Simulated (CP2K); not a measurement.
# SiCl3 (SMILES Cl[Si](Cl)Cl): UB3LYP/6-31G(d) (spherical functions)

What is the vertical ionisation energy of SiCl3 at UB3LYP/6-31G* (spherical functions)? 

The results are computed with CP2K 2026.2.

6 further runs of the same task are left out: 5 that didn't finish, 1 set aside as unsound or not needed. Runs told in other sessions of the task aren't counted.

### Step 1. The structure to begin with

The species is SiCl3 (4 atoms), meant as a doublet with charge 0. As SMILES, `Cl[Si](Cl)Cl`. Geometry: relaxed at PBE0-D4/def2-TZVP.

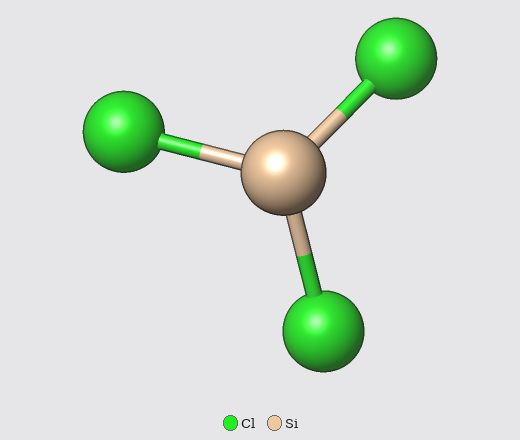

Viewed from a chosen angle; chlorine green, silicon light orange.

### Step 2. A single-point energy at UB3LYP/6-31G(d) (spherical functions)

calc.inp reads:

```
&GLOBAL
  PROJECT_NAME calc
  RUN_TYPE ENERGY
  PRINT_LEVEL MEDIUM
&END GLOBAL

&FORCE_EVAL
  METHOD QS
  &DFT
    BASIS_SET_FILE_NAME ./6_31gs.basis
    POTENTIAL_FILE_NAME POTENTIAL
    MULTIPLICITY 2
    UKS T
    &QS
      METHOD GAPW
      EPS_DEFAULT 1.0E-10
    &END QS
    &MGRID
      CUTOFF 280
      REL_CUTOFF 50
      NGRIDS 4
    &END MGRID
    &POISSON
      PERIODIC NONE
      POISSON_SOLVER MULTIPOLE
    &END POISSON
    &SCF
      SCF_GUESS ATOMIC
      EPS_SCF 1.0E-07
      MAX_SCF 60
      ADDED_MOS 3
      &DIAGONALIZATION
        ALGORITHM STANDARD
      &END DIAGONALIZATION
      &MIXING
        METHOD DIRECT_P_MIXING
        ALPHA 0.4
      &END MIXING
    &END SCF
    &XC
      &XC_FUNCTIONAL
        &HYB_GGA_XC_B3LYP
        &END HYB_GGA_XC_B3LYP
      &END XC_FUNCTIONAL
      &HF
        FRACTION 0.2
        &SCREENING
          EPS_SCHWARZ 1.0E-10
        &END SCREENING
        &MEMORY
          MAX_MEMORY 1050
        &END MEMORY
      &END HF
    &END XC
    &PRINT
      &MOMENTS
        PERIODIC F
        REFERENCE COM
        MAX_MOMENT 1
      &END MOMENTS
      &MO ON
        ENERGIES T
        OCCUPATION_NUMBERS T
        NDIGITS 6
        &EACH
          QS_SCF 0
        &END EACH
        ADD_LAST NUMERIC
      &END MO
      &LOWDIN ON
      &END LOWDIN
      &HIRSHFELD OFF
      &END HIRSHFELD
    &END PRINT
  &END DFT
  &SUBSYS
    &CELL
      ABC 10.2 9 9.6
      PERIODIC NONE
    &END CELL
    &COORD
      Cl    -1.524800    -0.591600     1.030100
      Si     0.116100     0.389400     0.310600
      Cl     1.694700    -0.903800     0.219000
      Cl    -0.286000     1.105900    -1.559700
    &END COORD
    &TOPOLOGY
      &CENTER_COORDINATES
      &END CENTER_COORDINATES
    &END TOPOLOGY
    &KIND Cl
      BASIS_SET 6-31Gs
      POTENTIAL ALL
      LEBEDEV_GRID 194
      RADIAL_GRID 100
    &END KIND
    &KIND Si
      BASIS_SET 6-31Gs
      POTENTIAL ALL
      LEBEDEV_GRID 194
      RADIAL_GRID 100
    &END KIND
  &END SUBSYS
&END FORCE_EVAL
```

Run with:

```
$ OMP_NUM_THREADS=1 cp2k.psmp -i calc.inp -o calc.out
```

What it wrote:

```text
CP2K| version string:                                       CP2K version 2026.2
[...]
 GLOBAL| Method name                                                        CP2K
[...]
 GLOBAL| Run type                                                         ENERGY
[...]
 DFT| Spin unrestricted (spin-polarized) Kohn-Sham calculation               UKS
 DFT| Multiplicity                                                             2
[...]
 DFT| Charge                                                                   0
[...]
 FUNCTIONAL| HYB_GGA_XC_B3LYP:
[...]
 QS| Method:                                                                GAPW
[...]
 QS| Density cutoff [a.u.]:                                                140.0
[...]
 QS| Relative density cutoff [a.u.]:                                        25.0
[...]
                             - Atoms:                                          4
[...]
                             - Spherical basis functions:                     72
[...]
 Number of electrons:                                                         33
[...]
     1 P_Mix/Diag. 0.40E+00    6.6     0.25879908     -1670.6686085771 -1.67E+03
[...]
    16 DIIS/Diag.  0.29E-07    2.5     0.00000002     -1670.1682645684  2.27E-13
  *** SCF run converged in    16 steps ***
[...]
  Overlap energy of the core charge distribution:               0.00000002544301
  Self energy of the core charge distribution:               -722.18768643485532
  Core Hamiltonian energy:                                   -958.52390726176179
  Hartree energy:                                             116.42278370087577
  Exchange-correlation energy:                                -13.37832349233477
  Hartree-Fock Exchange energy:                               -20.62459822156606
[...]
  Ideal and single determinant S**2 :                    0.750000       0.751587
[...]
                     Mulliken Population Analysis
 #  Atom  Element  Kind  Atomic population (alpha,beta) Net charge  Spin moment
       1     Cl       1         8.624895     8.541773    -0.166668     0.083123
       2     Si       2         7.125818     6.375433     0.498749     0.750384
       3     Cl       1         8.624625     8.541409    -0.166034     0.083216
       4     Cl       1         8.624662     8.541385    -0.166047     0.083277
 # Total charge and spin       33.000000    32.000000    -0.000000     1.000000
[...]
  Dipole moment [Debye]
    X=  0.1832705E+00 Y=  0.6019414E+00 Z=  0.4698846E+00  Total=      0.7853108
 ENERGY| Total FORCE_EVAL ( QS ) energy [hartree]          -1670.168264568354743
[...]
```

Run time: 46 s. Hardware: 1 thread of Arm Neoverse V1, shared host; peak memory 0.68 GiB.

### Step 3. The singlet cation, same level

qs.inp reads:

```
&FORCE_EVAL
   METHOD QUICKSTEP
   &DFT
      BASIS_SET_FILE_NAME ./6_31gs.basis
      POTENTIAL_FILE_NAME POTENTIAL
      CHARGE 1
      # Quickstep
      &QS
         METHOD GAPW
         EPS_DEFAULT 1.0E-10
      &END
      # real-space grids
      &MGRID
         CUTOFF 280
         REL_CUTOFF 50
         NGRIDS 4
      &END
      # cluster boundary conditions
      &POISSON
         PERIODIC NONE
         POISSON_SOLVER MULTIPOLE
      &END
      # SCF settings
      &SCF
         SCF_GUESS ATOMIC
         EPS_SCF 1.0E-07
         MAX_SCF 100
         ADDED_MOS 3
         &DIAGONALIZATION
            ALGORITHM STANDARD
         &END
         &MIXING
            METHOD DIRECT_P_MIXING
            ALPHA 0.4
         &END
      &END
      &XC
         &XC_FUNCTIONAL
            &HYB_GGA_XC_B3LYP
            &END
         &END
         # exact exchange
         &HF
            FRACTION 0.2
            &SCREENING
               EPS_SCHWARZ 1.0E-10
            &END
            &MEMORY
               MAX_MEMORY 1050
            &END
         &END
      &END
      # extra output
      &PRINT
         &MOMENTS
            PERIODIC F
            REFERENCE COM
            MAX_MOMENT 1
         &END
         &MO ON
            ENERGIES T
            OCCUPATION_NUMBERS T
            NDIGITS 6
            &EACH
               QS_SCF 0
            &END
            ADD_LAST NUMERIC
         &END
         &LOWDIN ON
         &END
         &HIRSHFELD OFF
         &END
      &END
   &END
   &SUBSYS
      &CELL
         ABC 10.2 9 9.6
         PERIODIC NONE
      &END
      &COORD
         Cl     3.490250     3.807350     6.094900
         Si     5.131150     4.788350     5.375400
         Cl     6.709750     3.495150     5.283800
         Cl     4.729050     5.504850     3.505100
      &END
      &KIND Cl
         BASIS_SET 6-31Gs
         POTENTIAL ALL
         LEBEDEV_GRID 194
         RADIAL_GRID 100
      &END
      &KIND Si
         BASIS_SET 6-31Gs
         POTENTIAL ALL
         LEBEDEV_GRID 194
         RADIAL_GRID 100
      &END
   &END
&END

&GLOBAL
   PROJECT qs
   RUN_TYPE ENERGY
   PRINT_LEVEL MEDIUM
&END
```

Run with:

```
$ OMP_NUM_THREADS=1 cp2k.psmp qs.inp > qs.out
```

What it wrote:

```text
CP2K| version string:                                       CP2K version 2026.2
[...]
 GLOBAL| Method name                                                        CP2K
[...]
 GLOBAL| Run type                                                         ENERGY
[...]
 DFT| Spin restricted Kohn-Sham (RKS) calculation                            RKS
 DFT| Multiplicity                                                             1
[...]
 DFT| Charge                                                                   1
[...]
 FUNCTIONAL| HYB_GGA_XC_B3LYP:
[...]
 QS| Method:                                                                GAPW
[...]
 QS| Density cutoff [a.u.]:                                                140.0
[...]
 QS| Relative density cutoff [a.u.]:                                        25.0
[...]
                             - Atoms:                                          4
[...]
                             - Spherical basis functions:                     72
[...]
 Number of electrons:                                                         64
[...]
     1 P_Mix/Diag. 0.40E+00    5.5     0.44340574     -1655.3913852265 -1.66E+03
[...]
    15 DIIS/Diag.  0.93E-07    1.4     0.00000008     -1669.8289293358  6.82E-13
  *** SCF run converged in    15 steps ***
[...]
  Overlap energy of the core charge distribution:               0.00000002544301
  Self energy of the core charge distribution:               -722.18768643485532
  Core Hamiltonian energy:                                   -958.94711109606260
  Hartree energy:                                             116.89694583586845
  Exchange-correlation energy:                                -13.08916442821313
  Hartree-Fock Exchange energy:                               -20.54772699357525
[...]
                     Mulliken Population Analysis
 #  Atom  Element  Kind  Atomic population                           Net charge
       1     Cl       1         16.920647                              0.079353
       2     Si       2         13.238588                              0.761412
       3     Cl       1         16.920781                              0.079219
       4     Cl       1         16.919984                              0.080016
 # Total charge                             64.000000                  1.000000
[...]
  Dipole moment [Debye]
    X=  0.4990631E+00 Y=  0.1697177E+01 Z=  0.1329128E+01  Total=      2.2127032
 ENERGY| Total FORCE_EVAL ( QS ) energy [hartree]          -1669.828929335775456
[...]
```

Wall time 26 s (1 thread of Arm Neoverse V1, shared host); peak memory 0.55 GiB.

### Step 4. Results

At UB3LYP/6-31G* (spherical functions):

```
                                          quantity           value
                       doublet SiCl3: total energy  -1670.16826 Eh
                      doublet SiCl3: dipole moment          0.79 D
 doublet SiCl3: HOMO energy (highest over α and β)        -6.82 eV
  doublet SiCl3: LUMO energy (lowest over α and β)        -3.90 eV
                               doublet SiCl3: ⟨S²⟩           0.752
                      singlet cation: total energy  -1669.82893 Eh
                       singlet cation: HOMO energy       -14.93 eV
                       singlet cation: LUMO energy       -11.52 eV
                     singlet cation: HOMO–LUMO gap         3.41 eV
vertical ionisation energy (to the singlet cation)        9.234 eV
```

The vertical ionisation energy comes to 9.23 eV (213 kcal/mol).
